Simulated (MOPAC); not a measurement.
# Excited-state calculation of GeH$_{5}$ (charge −1)

The run: excited-state calculation of GeH$_{5}$, charge −1, SMILES [H][Ge-]([H])([H])([H])[H]. Method and program: PM7-HH, closed shell, dispersion built in, COSMO solvent ethanol (MOPAC 23.2.5).

The geometry comes from this level: GFN2-xTB.

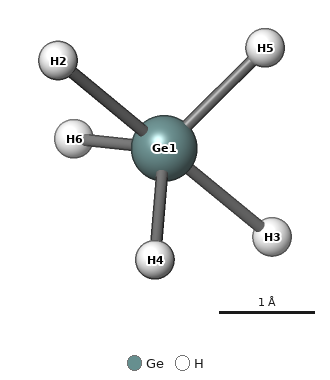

Fig. 1: The structure (ball-and-stick view, seen at a tilt; atoms are numbered from 1 in the order of the input). Sticks mark near contacts.

## The input (mol.mop)
```
PM7-HH C.I.=(6,2) CHARGE=-1 PECI 1SCF SINGLET EPS=24.9 MECI THREADS=1 AUX(PRECISION=6)
excited of GeH5

Ge  0.00017 1 -0.00105 1  0.00659 1
H  -0.02348 1 -0.00574 1  1.76869 1
H   0.02200 1  0.00945 1 -1.77487 1
H   1.51490 1  0.01099 1  0.01567 1
H  -0.76704 1  1.30412 1  0.00005 1
H  -0.74654 1 -1.31778 1 -0.01613 1
```

## File mol.xyz
```
6
excited of GeH5
Ge     0.000170    -0.001050     0.006590
H     -0.023480    -0.005740     1.768690
H      0.022000     0.009450    -1.774870
H      1.514900     0.010990     0.015670
H     -0.767040     1.304120     0.000050
H     -0.746540    -1.317780    -0.016130
```

Launch command:
```bash
obabel mol.xyz -omop -xk "PM7-HH C.I.=(6,2) CHARGE=-1 PECI 1SCF SINGLET EPS=24.9 MECI THREADS=1 AUX(PRECISION=6)" -O mol.mop
mopac mol.mop
```

## Output
```
MOPAC v23.2.5
PM7-HH CALCULATION RESULTS

 *  PM7        - The PM7 Hamiltonian to be used
 *  SINGLET    - SPIN STATE DEFINED AS A SINGLET
 *
 *
 *
 *                 CHARGE ON SYSTEM = -1
 *
 *
 *
 *  C.I.=(N,M) - 2 DOUBLY FILLED LEVELS USED IN A C.I. INVOLVING 6 M.O.'S
 *  EPS=24.9   - USE COSMO IMPLICIT SOLVATION MODEL
 *  1SCF       - DO 1 SCF AND THEN STOP
 *  PECI       - SINGLE AND PAIRED ELECTRON EXCITATIONS ONLY
 *  THREADS=1  - MULTI-THREADING NOT USED
 *  AUX        - OUTPUT AUXILIARY INFORMATION
 *  MECI       - M.E.C.I. WORKING TO BE PRINTED
PM7-HH C.I.=(6,2) CHARGE=-1 PECI 1SCF SINGLET EPS=24.9 MECI THREADS=1 AUX(PRECISION=6)
 excited of GeH5

   ATOM   CHEMICAL          X               Y               Z
  NUMBER   SYMBOL      (ANGSTROMS)     (ANGSTROMS)     (ANGSTROMS)

     1      Ge          0.00017000  *  -0.00105000  *   0.00659000  *
     2       H         -0.02348000  *  -0.00574000  *   1.76869000  *
     3       H          0.02200000  *   0.00945000  *  -1.77487000  *
     4       H          1.51490000  *   0.01099000  *   0.01567000  *
     5       H         -0.76704000  *   1.30412000  *   0.00005000  *
     6       H         -0.74654000  *  -1.31778000  *  -0.01613000  *

          CARTESIAN COORDINATES

    NO.       ATOM           X           Y           Z

     1        Ge          0.0002     -0.0010      0.0066
     2         H         -0.0235     -0.0057      1.7687
     3         H          0.0220      0.0095     -1.7749
     4         H          1.5149      0.0110      0.0157
     5         H         -0.7670      1.3041      0.0001
     6         H         -0.7465     -1.3178     -0.0161

           Empirical Formula: H5 Ge  =     6 atoms

      MOLECULAR POINT GROUP   :   D3h

 SINGLET STATE CALCULATION

      RHF CALCULATION, NO. OF DOUBLY OCCUPIED LEVELS = 5

 -------------------------------------------------------------------------------
 PM7-HH C.I.=(6,2) CHARGE=-1 PECI 1SCF SINGLET EPS=24.9 MECI THREADS=1 AUX(PRECISION=6)
 excited of GeH5

     1SCF WAS SPECIFIED, SO BFGS WAS NOT USED
     SCF FIELD WAS ACHIEVED

                              PM7-HH CALCULATION

          FINAL HEAT OF FORMATION =          7.30034 KCAL/MOL =      30.54462 KJ/MOL
          VAN DER WAALS AREA      =         82.21 SQUARE ANGSTROMS

          DIELECTRIC ENERGY       =         -2.86336 EV
          COSMO AREA              =         82.21 SQUARE ANGSTROMS
          COSMO VOLUME            =         67.59 CUBIC ANGSTROMS

          IONIZATION POTENTIAL    =          5.889277 EV          STATE:   1 SINGLET A1'
          HOMO LUMO ENERGIES (EV) =         -5.889  1.701
          NO. OF FILLED LEVELS    =          5
          MOLECULAR WEIGHT        =         77.6295         POINT GROUP:  D3h

          MOLECULAR DIMENSIONS (Angstroms)

            Atom       Atom       Distance
            H     3    H     2     3.54388
            H     4    H     6     2.62312
            H     5    H     4     2.27093

          SCF CALCULATIONS        =          2

          WALL-CLOCK TIME         =      0.012 SECONDS
          COMPUTATION TIME        =      0.009 SECONDS

   ATOM   CHEMICAL          X               Y               Z
  NUMBER   SYMBOL      (ANGSTROMS)     (ANGSTROMS)     (ANGSTROMS)

     1      Ge          0.00017000  *  -0.00105000  *   0.00659000  *
     2       H         -0.02348000  *  -0.00574000  *   1.76869000  *
     3       H          0.02200000  *   0.00945000  *  -1.77487000  *
     4       H          1.51490000  *   0.01099000  *   0.01567000  *
     5       H         -0.76704000  *   1.30412000  *   0.00005000  *
     6       H         -0.74654000  *  -1.31778000  *  -0.01613000  *

                             CARTESIAN COORDINATES

   1   Ge        0.000170000    -0.001050000     0.006590000
   2    H       -0.023480000    -0.005740000     1.768690000
   3    H        0.022000000     0.009450000    -1.774870000
   4    H        1.514900000     0.010990000     0.015670000
   5    H       -0.767040000     1.304120000     0.000050000
   6    H       -0.746540000    -1.317780000    -0.016130000

           Empirical Formula: H5 Ge  =     6 atoms

      MOLECULAR POINT GROUP   :   D3h

                  EIGENVALUES
 -17.11979 -12.06017 -12.05240 -11.64205  -5.88928   1.70073   1.72439   1.73202
   5.54362

              NET ATOMIC CHARGES AND DIPOLE CONTRIBUTIONS

  ATOM NO.   TYPE          CHARGE      No. of ELECS.   s-Pop       p-Pop
    1         Ge          -0.687448        4.6874     0.96724     3.72020
    2          H          -0.262625        1.2626     1.26262
    3          H          -0.274568        1.2746     1.27457
    4          H           0.076549        0.9235     0.92345
    5          H           0.071767        0.9282     0.92823
    6          H           0.076325        0.9237     0.92368
 DIPOLE           X         Y         Z       TOTAL
 POINT-CHG.     0.020    -0.036     0.117     0.124
 HYBRID        -0.002     0.003     0.000     0.003
 SUM            0.018    -0.033     0.117     0.123

          ATOMIC ORBITAL ELECTRON POPULATIONS

     Atom    s        px        py        pz
    1 Ge   0.96724   1.17892   1.17977   1.36152
    2  H   1.26262
    3  H   1.27457
    4  H   0.92345
    5  H   0.92823
    6  H   0.92368

          MULTI-ELECTRON CONFIGURATION INTERACTION CALCULATION

          COMPONENT OF SPIN  =  0.0

           NO OF CONFIGURATIONS CONSIDERED = 25

 CONFIGURATIONS CONSIDERED IN C.I.
 M.O. NUMBER :         4   5   6   7   8   9
          ENERGY

              1        1   1   0   0   0   0
         -0.0000       1   1   0   0   0   0

              2        1   1   0   0   0   0
          2.6401       1   0   1   0   0   0

              3        1   1   0   0   0   0
          2.2631       1   0   0   1   0   0

              4        1   1   0   0   0   0
          2.2681       1   0   0   0   1   0

              5        1   1   0   0   0   0
          5.8249       1   0   0   0   0   1

              6        1   1   0   0   0   0
          7.3728       0   1   1   0   0   0

              7        1   1   0   0   0   0
          8.0431       0   1   0   1   0   0

              8        1   1   0   0   0   0
          8.0613       0   1   0   0   1   0

              9        1   1   0   0   0   0
         10.7231       0   1   0   0   0   1

             10        1   0   1   0   0   0
          2.6401       1   1   0   0   0   0

             11        1   0   1   0   0   0
          5.8148       1   0   1   0   0   0

             12        1   0   0   1   0   0
          2.2631       1   1   0   0   0   0

             13        1   0   0   1   0   0
          8.1169       1   0   0   1   0   0

             14        1   0   0   0   1   0
          2.2681       1   1   0   0   0   0

             15        1   0   0   0   1   0
          8.2247       1   0   0   0   1   0

             16        1   0   0   0   0   1
          5.8249       1   1   0   0   0   0

             17        1   0   0   0   0   1
         13.2767       1   0   0   0   0   1

             18        0   1   1   0   0   0
          7.3728       1   1   0   0   0   0

             19        0   1   1   0   0   0
         14.7944       0   1   1   0   0   0

             20        0   1   0   1   0   0
          8.0431       1   1   0   0   0   0

             21        0   1   0   1   0   0
         19.3079       0   1   0   1   0   0

             22        0   1   0   0   1   0
          8.0613       1   1   0   0   0   0

             23        0   1   0   0   1   0
         19.4357       0   1   0   0   1   0

             24        0   1   0   0   0   1
         10.7231       1   1   0   0   0   0

             25        0   1   0   0   0   1
         20.8496       0   1   0   0   0   1

  STATE       ENERGY (EV)        Q.N.  SPIN   SYMMETRY              POLARIZATION
         ABSOLUTE     RELATIVE                                X           Y           Z

    1+   -0.901981    0.000000     1+  SINGLET     A1'
    2     0.295436    1.197418     1   TRIPLET     A2"
    3     1.601475    2.503457     1   TRIPLET     E'
    4     1.616695    2.518676     1   TRIPLET     E'
    5     2.184468    3.086449     1   SINGLET     ????      0.2106      0.0924      0.0028
    6     2.371425    3.273406     2   SINGLET     ????      0.0913      0.2174      0.0005
    7     3.679185    4.581167     2   SINGLET     A1'       0.0000      0.0001      0.0250
    8     4.688444    5.590425     1   TRIPLET     A1'
    9     4.858168    5.760149     1   SINGLET     A2"       0.0016      0.0001      3.8377
   10     5.978724    6.880705     3   SINGLET     A1'       0.0000      0.0000      0.0145
   11     7.041247    7.943228     2   TRIPLET     A1'
   12     6.570655    7.472636     3   SINGLET     ????      0.0084      0.0031      0.0002
   13     7.710847    8.612828     1   TRIPLET     E"
   14     7.722786    8.624767     1   TRIPLET     E"
   15     7.678254    8.580235     4   SINGLET     ????      0.0003      0.0003      0.0000
   16     7.919258    8.821239     5   SINGLET     ????      0.0003      0.0004      0.0000
   17     7.981663    8.883645     6   SINGLET     ????      0.0001      0.0001      0.0000
   18    10.451145   11.353126     4   SINGLET     A1'       0.0000      0.0000      0.0012
   19    10.524909   11.426890     2   TRIPLET     A2"
   20    10.849485   11.751466     2   SINGLET     A2"       0.0000      0.0000      0.0089
   21    13.232176   14.134157     5   SINGLET     A1'       0.0000      0.0000      0.0000
   22    15.182389   16.084370     6   SINGLET     A1'       0.0000      0.0000      0.0000
   23    18.084033   18.986014     7   SINGLET     ????
   24    18.283473   19.185455     8   SINGLET     ????
   25    22.183600   23.085582     7   SINGLET     A1'
           The "+" symbol indicates the root used.

 *                    *
 * JOB ENDED NORMALLY *
 *                    *

 TOTAL JOB TIME:             0.02 SECONDS

 == MOPAC DONE ==
```

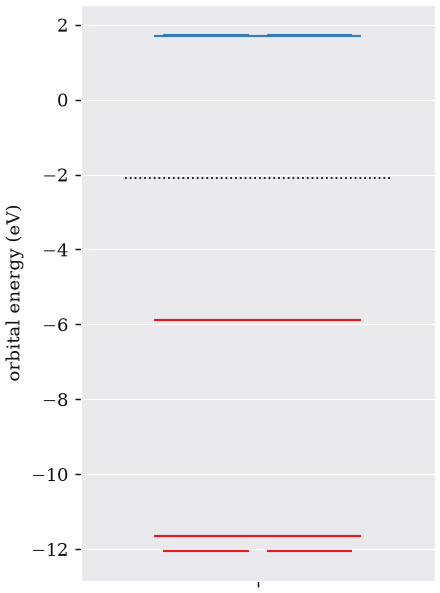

Fig. 2: Orbital energies near the frontier; the dotted line parts filled from empty levels, and levels within 0.02 eV of each other stand side by side. Highest filled −5.89 eV, lowest empty 1.70 eV, 7.59 eV apart.

## Results in brief

```csv
quantity,value
outcome,converged
heat of formation,7.30 kcal/mol
basis functions,9
HOMO,−5.89 eV
LUMO,1.70 eV
hardware,"1 thread of Intel Xeon (Sapphire Rapids), 128 GiB of memory available, shared host"
peak memory,0.11 GiB
```

## Remarks

MOPAC's energies along a path are heats of formation.
